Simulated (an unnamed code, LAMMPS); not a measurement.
# Na+ BF4- in diglyme at 300 K (144 atoms) in motion, part 2 of 3

How do the atoms of Na+ BF4- in diglyme at 300 K (144 atoms) move, and what local order do they keep?

unnamed code; Kohn-Sham DFT, PBE+D3(BJ), PAW (set soft_2), plane waves.

The cell: 36 C, 18 O, 84 H, 1 B, 4 F and 1 Na. The network of contacts between molecules at the start is that of the classical potential that made the cell. The density was typed from a rule of thumb and may lie off the real one at this temperature. The Brillouin zone is sampled at Γ only, in a cell whose shortest periodic width is 11 Å.

So far. Step 3 (Single point at the start): Neighbours are counted within 1.34 Å (H-C), 1.85 Å (C-C), 1.73 Å (C-O), 2.98 Å (O-Na), 1.72 Å (F-B), 2.61 Å (F-Na).

### Step 4. Dynamics at 300 K

A Langevin thermostat couples each atom to a heat bath, at the price of damped dynamics. The time step is 0.5 fs, short enough for the stretching of bonds to hydrogen.

File input.yaml:

```yaml
crystal:
  lattice:
    - [11.48032, 0.0, 0.0]
    - [0.0, 11.48032, 0.0]
    - [0.0, 0.0, 11.48032]
  atoms:
    [... the 144 atom lines of step 3 ...]
kpoints:
  mp_grid: { grid: [1, 1, 1] }
hamiltonian:
  xc: pbe
  dispersion: d3bj
scf:
  occupations: { method: fixed }
output:
  forces: true
md:
  timestep: 0.5
  n_steps: 420
  ensemble: nvt_langevin
  temperature: 300
  initial_velocities: maxwell_boltzmann
  seed: 3109
```

Started as:

```bash
dft run input.yaml --threads 4 --pin off --max-ram 8192MiB --backend cpu --events-out ev --progress --plain --runs-dir out
```

Numbers of over 12 decimals in the logs are rounded to 6 here.

The program printed:

```text
Warning: md: disabling space-group detection — thermal motion breaks the input geometry's symmetry, so no spatial operation reduces the k-mesh or symmetrises the density; time reversal is kept, so that k and −k are solved as one point where they differ and the mesh holds both, and exact exchange and, on two spinor components, a DFT+U term hold to it where the run has them: [...]
[...]
Crystal: 144 atoms, lattice volume = 1513.080 Å³
Basis set: ecut = 420 eV, 29423 PW (Γ), exchange–correlation on 160×160×160 points (8 copies of the dense FFT grid, shifted against one another)
Bands: 332, of which v1, the nominal top of the filled ones, is band 188 counted from 1 (187 counted from 0)
Symmetry: 1 space group operations
k-points: 1
[...]
SCF iter   1: F=—  HF=-25461.659402 eV  |F-HF|=—  |Δ(HF+E_count)|=         —  Δρ=5.44e-3  dr2=5.45e-1  ethr=1.77e-3  ⟨swp⟩=5.0  Hψ=1058  notcnv=0  defer=142
[...]
SCF iter   9: F=-25461.568190 eV  HF=-25461.568190 eV  |F-HF|=1.68e-8  |Δ(HF+E_count)|=   1.52e-7  Δρ=2.60e-6  dr2=8.07e-8  ethr=2.66e-11  ⟨swp⟩=5.0  Hψ=789  notcnv=0
SCF 1 converged in 9 iterations: F = -25461.568190 eV  dr2 = 8.07e-8
[...]
md step     0: t =     0.00 fs  T =   297.9 K  F+E_penalty+E_count = -25461.56819019 eV  E_kin = 5.545254 eV  (9 SCF iters)
[... from here on, the SCF cycles and remarks between the steps are left out ...]
md step     1: t =     0.50 fs  T =   293.8 K  F+E_penalty+E_count = -25461.48758533 eV  E_kin = 5.467895 eV  (8 SCF iters)
md step     2: t =     1.00 fs  T =   293.5 K  F+E_penalty+E_count = -25461.52089309 eV  E_kin = 5.463072 eV  (8 SCF iters)
md step     3: t =     1.50 fs  T =   303.0 K  F+E_penalty+E_count = -25461.63907382 eV  E_kin = 5.639577 eV  (8 SCF iters)
md step     4: t =     2.00 fs  T =   309.3 K  F+E_penalty+E_count = -25461.78896490 eV  E_kin = 5.757232 eV  (8 SCF iters)
md step     5: t =     2.50 fs  T =   314.6 K  F+E_penalty+E_count = -25461.89981304 eV  E_kin = 5.855388 eV  (5 SCF iters)
md step     6: t =     3.00 fs  T =   315.7 K  F+E_penalty+E_count = -25461.92837127 eV  E_kin = 5.875811 eV  (5 SCF iters)
md step     7: t =     3.50 fs  T =   312.2 K  F+E_penalty+E_count = -25461.87764531 eV  E_kin = 5.810373 eV  (5 SCF iters)
md step     8: t =     4.00 fs  T =   308.3 K  F+E_penalty+E_count = -25461.77243709 eV  E_kin = 5.738761 eV  (5 SCF iters)
md step     9: t =     4.50 fs  T =   300.4 K  F+E_penalty+E_count = -25461.65095964 eV  E_kin = 5.590754 eV  (5 SCF iters)
md step    10: t =     5.00 fs  T =   297.9 K  F+E_penalty+E_count = -25461.54781962 eV  E_kin = 5.545188 eV  (8 SCF iters)
md step    11: t =     5.50 fs  T =   298.3 K  F+E_penalty+E_count = -25461.48312482 eV  E_kin = 5.551736 eV  (5 SCF iters)
md step    12: t =     6.00 fs  T =   297.8 K  F+E_penalty+E_count = -25461.46308278 eV  E_kin = 5.543611 eV  (5 SCF iters)
md step    13: t =     6.50 fs  T =   299.1 K  F+E_penalty+E_count = -25461.50041881 eV  E_kin = 5.566551 eV  (5 SCF iters)
md step    14: t =     7.00 fs  T =   304.1 K  F+E_penalty+E_count = -25461.59288885 eV  E_kin = 5.660456 eV  (5 SCF iters)
md step    15: t =     7.50 fs  T =   308.7 K  F+E_penalty+E_count = -25461.72590271 eV  E_kin = 5.746290 eV  (5 SCF iters)
md step    16: t =     8.00 fs  T =   317.5 K  F+E_penalty+E_count = -25461.88571235 eV  E_kin = 5.908973 eV  (5 SCF iters)
md step    17: t =     8.50 fs  T =   326.0 K  F+E_penalty+E_count = -25462.03870479 eV  E_kin = 6.068439 eV  (5 SCF iters)
md step    18: t =     9.00 fs  T =   332.4 K  F+E_penalty+E_count = -25462.13875562 eV  E_kin = 6.187545 eV  (5 SCF iters)
md step    19: t =     9.50 fs  T =   334.3 K  F+E_penalty+E_count = -25462.14861005 eV  E_kin = 6.223321 eV  (5 SCF iters)
md step    20: t =    10.00 fs  T =   328.0 K  F+E_penalty+E_count = -25462.06221511 eV  E_kin = 6.104835 eV  (8 SCF iters)
md step    21: t =    10.50 fs  T =   319.6 K  F+E_penalty+E_count = -25461.90595001 eV  E_kin = 5.948412 eV  (5 SCF iters)
md step    22: t =    11.00 fs  T =   312.8 K  F+E_penalty+E_count = -25461.72570939 eV  E_kin = 5.821936 eV  (5 SCF iters)
md step    23: t =    11.50 fs  T =   305.4 K  F+E_penalty+E_count = -25461.58806930 eV  E_kin = 5.684747 eV  (5 SCF iters)
[...]
md step   413: t =   206.50 fs  T =   320.2 K  F+E_penalty+E_count = -25461.10150430 eV  E_kin = 5.960043 eV  (5 SCF iters)
md step   414: t =   207.00 fs  T =   320.8 K  F+E_penalty+E_count = -25461.00784575 eV  E_kin = 5.970430 eV  (5 SCF iters)
md step   415: t =   207.50 fs  T =   317.0 K  F+E_penalty+E_count = -25460.88055301 eV  E_kin = 5.900388 eV  (5 SCF iters)
md step   416: t =   208.00 fs  T =   309.3 K  F+E_penalty+E_count = -25460.75634866 eV  E_kin = 5.758064 eV  (5 SCF iters)
md step   417: t =   208.50 fs  T =   304.6 K  F+E_penalty+E_count = -25460.68698898 eV  E_kin = 5.669258 eV  (5 SCF iters)
md step   418: t =   209.00 fs  T =   305.0 K  F+E_penalty+E_count = -25460.69445274 eV  E_kin = 5.677551 eV  (5 SCF iters)
md step   419: t =   209.50 fs  T =   307.0 K  F+E_penalty+E_count = -25460.77949775 eV  E_kin = 5.714897 eV  (5 SCF iters)
md step   420: t =   210.00 fs  T =   309.3 K  F+E_penalty+E_count = -25460.92054756 eV  E_kin = 5.757314 eV  (8 SCF iters)
SCF converged after 8 iterations
Free energy (F): -25460.920548 eV
[...]
Internal energy: -25460.920548 eV  (E = F + TS)
E sigma→0 (E₀):  -25460.920548 eV
Fermi energy:    -0.836465 eV
[...]
--- Forces (eV/Å), atoms counted from 1 ---
  atom   1  C     -0.28843930     1.46947100    -0.83727756
  atom   2  O      0.00996503     0.81577375     1.25643487
  atom   3  C      1.59142109    -0.08657749    -0.36525080
  atom   4  C     -0.60904523    -1.00185651    -0.55341988
  atom   5  O      0.47393414     0.23342584     0.20083649
  atom   6  C     -0.66513187     0.74158251    -0.72298602
  atom   7  C      1.85142704     0.52038287    -0.68275989
  atom   8  O     -1.90541478     0.73680932    -0.24064789
  atom   9  C      0.43164948    -0.29492655     0.32141201
  atom  10  H      0.48081115    -0.69634260     0.25471469
  atom  11  H      0.28429774    -0.64867282     0.01029963
  atom  12  H     -0.14098366    -0.96350020    -0.00941464
  atom  13  H     -0.40385259    -0.20179564    -0.15378118
  atom  14  H     -1.31600268    -0.01646762    -0.45410650
[...]
atom 143  F      0.10851725    -0.68070407     0.25199588
  atom 144  Na     0.06603296    -0.51863425     0.08888559
  max |Σ_I F_I| component: 5.17e-5 eV/Å
--- MD trajectory: 420 steps, t = 0.0 → 210.0 fs ---
  final state: T = 309.3 K   F+E_penalty+E_count = -25460.92054756 eV   E_kin = 5.757314 eV
```

Run time: 37 min. Hardware: 4 threads of Arm Neoverse V2, shared host; peak memory 1.6 GiB; 2.4 h of CPU time.

The program notes that it switched symmetry off.

Rows from the run:

```csv
time (fs),T (K),potential (meV/atom)
0.0,298,0.0
14.0,298,-1.6
28.0,297,0.6
42.0,307,1.1
56.0,338,-6.3
70.0,334,-4.2
84.0,325,-1.7
98.0,330,-3.0
112.0,330,-3.0
126.0,315,-1.2
140.0,326,-2.4
154.0,287,2.2
168.0,322,-0.4
182.0,335,-1.3
196.0,323,-2.0
210.0,309,4.5
```

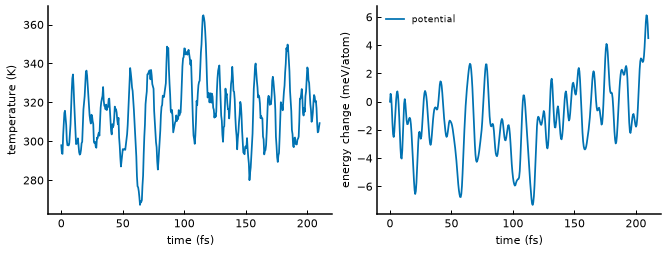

Temperature and energies against time.

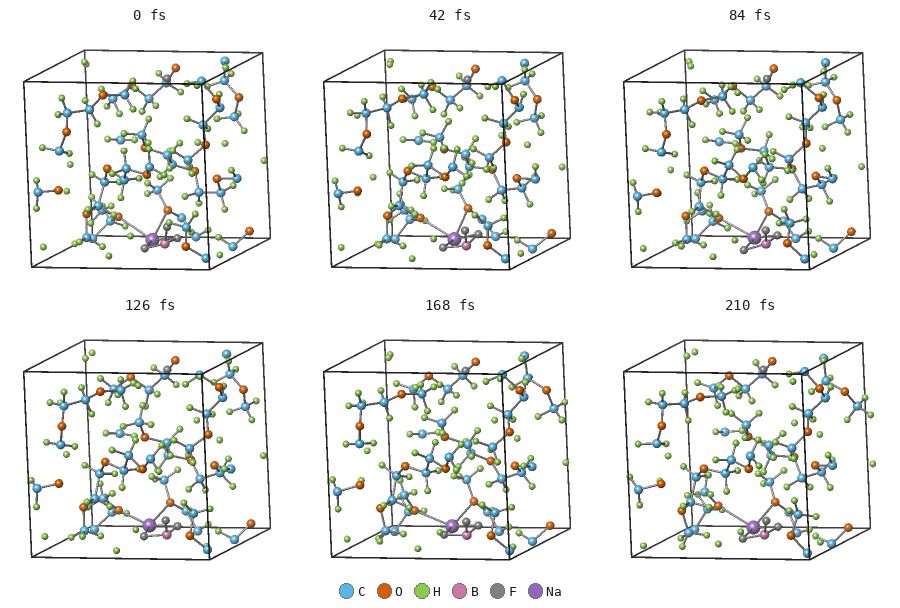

6 frames of the run. Bonds to atoms that aren't drawn are left out.

Mean square displacement from the first frame to the last: C 0.36 Å², O 0.26 Å², H 0.72 Å², B 0.077 Å², F 0.13 Å², Na 0.11 Å².

The mean square displacement by time lag:

```csv
time lag (fs),B (Å²),C (Å²),F (Å²),H (Å²),Na (Å²),O (Å²)
0.5,2.3e-5,1.6e-5,1.3e-5,2.0e-4,1.0e-5,1.3e-5
13.5,0.0107,0.00779,0.00771,0.0495,0.00712,0.00724
26.5,0.0138,0.0193,0.0204,0.0777,0.0255,0.0199
39.5,0.0120,0.0369,0.0268,0.145,0.0509,0.0370
52.5,0.0157,0.0576,0.0265,0.197,0.0770,0.0551
65.5,0.0151,0.0795,0.0274,0.253,0.0963,0.0727
78.5,0.0182,0.105,0.0352,0.299,0.106,0.0917
91.5,0.0284,0.132,0.0465,0.341,0.110,0.111
105.0,0.0292,0.162,0.0535,0.391,0.113,0.134
```

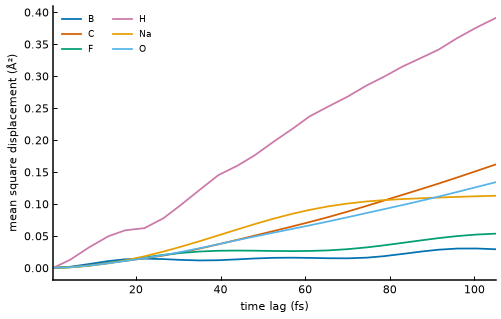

Mean square displacement against time lag.

The drift taken off is the plain mean over atoms, not the centre of mass, so with hydrogen in the cell the heavy atoms' values at short lags are too large.

Over the second half of 210 fs the temperature averages 318 K with swings of 16 K r.m.s. From first frame to last H has the largest mean square displacement, 0.72 Å² at the end; the farthest move is 2.00 Å. The run spans 0.21 ps, too short for its means to be equilibrium values.

### Step 5. Distances and neighbours late in the run

The g(r) is a mean over the second half; what follows it is taken at the last frame.

Bonds before and after, by the cutoffs listed below:

```csv
pair,bonds before,bonds after,mean before (Å),mean after (Å),spread before (Å),spread after (Å)
H-C,84,84,1.090,1.111,0.029,0.031
C-C,12,12,1.533,1.523,0.019,0.033
C-O,36,36,1.438,1.433,0.019,0.035
O-Na,4,4,2.423,2.413,0.114,0.102
F-B,4,4,1.435,1.405,0.029,0.042
F-Na,2,2,2.570,2.237,0.094,0.052
```

Density 1.00 g/cm³, 10.51 Å³ an atom.

Mean of 14 frames. g(r), total and by pair (bins of 0.2 Å):

```csv
r (Å),total,H-H,H-C,H-O,H-F,H-B,H-Na
1.00,1.77,0.00,6.05,0.00,0.00,0.00,0.00
1.20,2.22,0.00,7.61,0.00,0.00,0.00,0.00
1.40,1.18,0.00,0.00,0.00,0.00,0.00,0.00
1.60,0.33,0.21,0.00,0.00,0.00,0.00,0.00
1.80,1.01,2.99,0.00,0.01,0.00,0.00,0.00
2.00,0.98,0.33,0.43,5.06,0.00,0.00,0.00
2.20,1.14,0.59,1.58,2.83,0.00,0.00,0.00
2.40,0.99,1.02,0.38,0.67,0.33,0.00,0.00
2.60,0.93,1.11,0.98,1.34,0.56,0.00,0.15
2.80,0.76,0.82,0.95,1.01,0.83,0.00,0.33
3.00,0.70,1.01,0.62,0.60,0.88,0.06,0.34
3.20,0.80,0.88,0.92,0.78,0.45,0.89,1.09
3.40,0.92,0.97,1.05,0.88,0.72,0.84,1.63
3.60,0.95,1.15,0.92,0.49,0.89,0.78,1.50
3.80,0.94,1.02,0.97,0.65,1.12,1.21,1.74
4.00,0.97,0.99,1.14,0.76,1.03,1.21,1.28
4.20,1.02,0.96,1.06,0.84,1.09,1.73,2.71
4.40,1.12,1.17,1.17,0.96,1.17,1.80,1.81
4.60,1.02,1.02,0.99,1.09,1.01,0.78,0.29
4.80,1.02,0.94,0.99,1.17,1.09,0.67,0.28
5.00,1.04,0.99,0.99,1.20,1.01,0.81,0.72
5.20,1.04,1.00,0.98,1.05,1.28,1.36,0.38
5.40,1.02,0.94,0.99,1.13,1.26,1.33,0.38
5.60,1.01,0.97,0.95,1.06,1.35,0.96,0.68
```

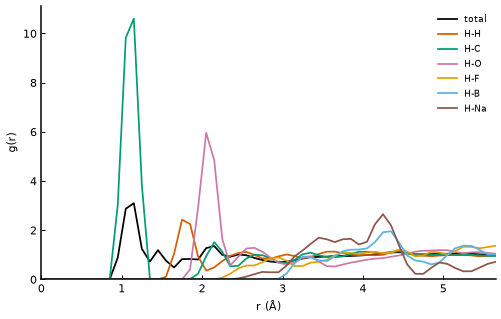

Pair distribution functions, lightly smoothed.

Bonds by pair of elements; cutoffs follow the first minimum of g(r), held within bounds set by covalent radii, and pairs that aren't listed don't count as bonded:

```csv
pair A-B,cutoff (Å),bonds,mean length (Å),spread (Å),shortest (Å),B about A,A about B
H-C,1.34,84,1.11,0.031,1.04,1,2.33
C-C,1.85,12,1.52,0.033,1.45,0.667,0.667
C-O,1.73,36,1.43,0.035,1.38,1,2
O-Na,3.08,4,2.41,0.102,2.27,0.222,4
F-B,1.72,4,1.41,0.042,1.35,1,4
F-Na,2.88,2,2.24,0.052,2.19,0.5,2
```

How many atoms have how many bonded neighbours:

```csv
element,mean,1,2,3,4,6
B,4,0,0,0,1,0
C,4,0,0,0,36,0
F,1.5,2,2,0,0,0
H,1,84,0,0,0,0
Na,6,0,0,0,0,1
O,2.22,0,14,4,0,0
```

Bond angles (no mean is given where the spread exceeds 20°):

```csv
angle,count,mean (°),spread (°)
H-C-O,84,110,4.1
H-C-H,60,108,5
C-C-H,48,110,5.3
C-C-O,24,110,4.6
C-O-C,18,113,4.7
```

Bond length by coordination (bonds to H left out):

```csv
element,coordination,atoms,mean bond length (Å)
F,1,2,1.37
F,2,2,1.84
O,2,14,1.44
O,3,4,1.76
```

First main peaks of g(r), for some of the pairs, lie near 1.8 Å (H-H), 1.1 Å (H-C) and 2.1 Å (H-O). By these cutoffs all B atoms have 4, all C atoms have 4, 50 % of F atoms have 1 and as many 2 and all H atoms have 1 bonded neighbour. The H-C-O angle averages 110° with a spread of 4°.

(Part 2 of 3 ends here.)

[Logs are printed without paths, hosts, clocks, repeated set-up lines and the standing remarks that a program may print on its own settings, such as how far it seeks lower states.]

[Hosts, paths, dates, database ids (printed as entryN), source tags and the programs' standing remarks are cut or masked in the printed files.]
